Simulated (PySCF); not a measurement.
## Electronic structure of C$_{3}$H$_{7}$GaN$_{2}$O in real space

```yaml
atoms:
  - { symbol: C, position_ang: [3.2977, -0.2238, 0.6263] }
  - { symbol: C, position_ang: [1.9119, 0.0475, 0.4225] }
  - { symbol: N, position_ang: [0.7960, 0.2510, 0.2634] }
  - { symbol: Ga, position_ang: [-1.1950, 0.9608, -0.1753] }
  - { symbol: N, position_ang: [-1.8543, -0.7824, 0.5004] }
  - { symbol: C, position_ang: [-3.0815, -0.4069, 0.2534] }
  - { symbol: O, position_ang: [-3.2798, 0.7261, -0.2336] }
  - { symbol: H, position_ang: [3.5761, -1.1245, 0.0798] }
  - { symbol: H, position_ang: [3.8899, 0.6164, 0.2656] }
  - { symbol: H, position_ang: [3.4871, -0.3703, 1.6893] }
  - { symbol: H, position_ang: [-1.0410, 2.0645, 0.8724] }
  - { symbol: H, position_ang: [-0.8510, 1.0104, -1.6650] }
  - { symbol: H, position_ang: [-1.7172, -1.7049, 0.8950] }
  - { symbol: H, position_ang: [-3.9395, -1.0643, 0.4637] }
```

Geometry: GFN2-xTB.

These are results of CAM-B3LYP/def2-SVPD, SCF density, gas phase (PySCF 2.14.0), not measurements.

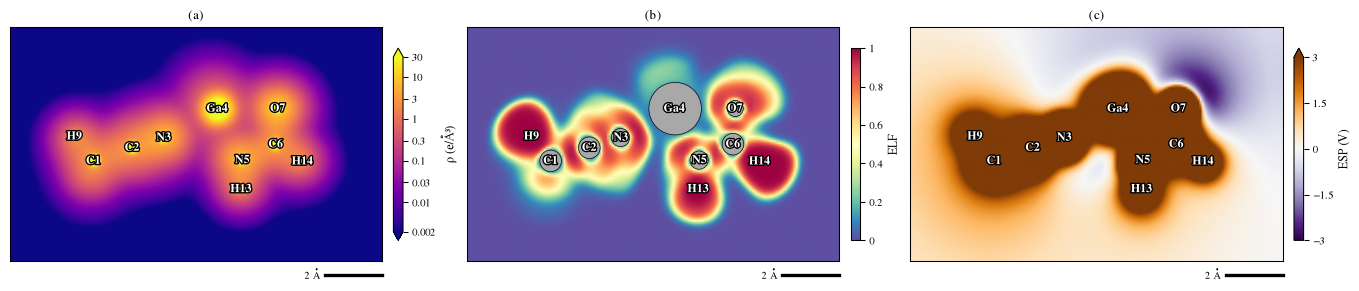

Figure 1. (a) electron density; (b) ELF; (c) electrostatic potential on the plane of atoms Ga4, C6 and N5. Grey discs cover the atomic cores in the ELF map.

Interpret the plot.

Answer.
- The plane passes through C, N, Ga, O and H nuclei.
- C–N (1.15 Å): the density is about 3.6 e/Å³ at the midpoint; the ELF peaks at about 0.90 between the atoms: a short, multiple covalent bond.
- C–O (1.25 Å): ρ is about 3.1 e/Å³ halfway; the ELF peaks at about 0.90 between the atoms, as expected for a polar covalent bond.
- C–C (1.43 Å): ρ at the midpoint is about 1.9 e/Å³; the ELF peaks at about 0.95 between the atoms; a covalent bond.
- Ga–N (1.98 Å): the density is about 0.62 e/Å³ at the midpoint; the ELF peaks at about 0.90 in the valence shell of N, 0.6 Å from its nucleus, and is about 0.30 at the midpoint.
- Ga–O (2.10 Å): the density is about 0.44 e/Å³ at the midpoint; the ELF peaks at about 0.85 in the valence shell of O, 0.6 Å from its nucleus, and is about 0.20 at the midpoint.
- The ELF also peaks beside O7, away from the bonds: lone-pair regions.
- In this plane, outside the dense part of the molecule, the potential is most negative (−2.7 V) near O7.

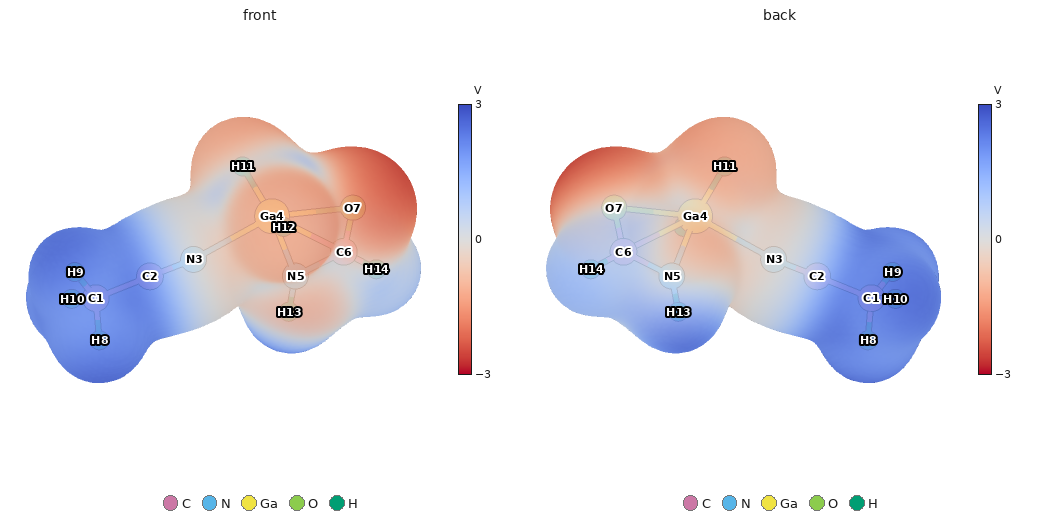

Figure 2. The molecular electrostatic potential painted on the density surface at 0.004 e/bohr³, seen from the front and from behind; the colour scale runs from red (negative) to blue (positive).

Where is the surface potential most negative and most positive?

Answer. The most negative region (about −2.4 V, or −55 kcal/mol for a unit charge) lies over O7, the most positive (about +2.5 V, or +58 kcal/mol for a unit charge) over H8, H9 and H10. O7 is a likely acceptor of a hydrogen bond.

How polar is the molecule by this calculation?

Answer. Its dipole moment is 8.52 D.

Timing: the TDDFT CAM-B3LYP/def2-SVPD run behind this (14 atoms in its input) took 61 s (wall time) on one thread of Arm Neoverse V2, with a peak memory of 1 GiB. The host was shared with other jobs.
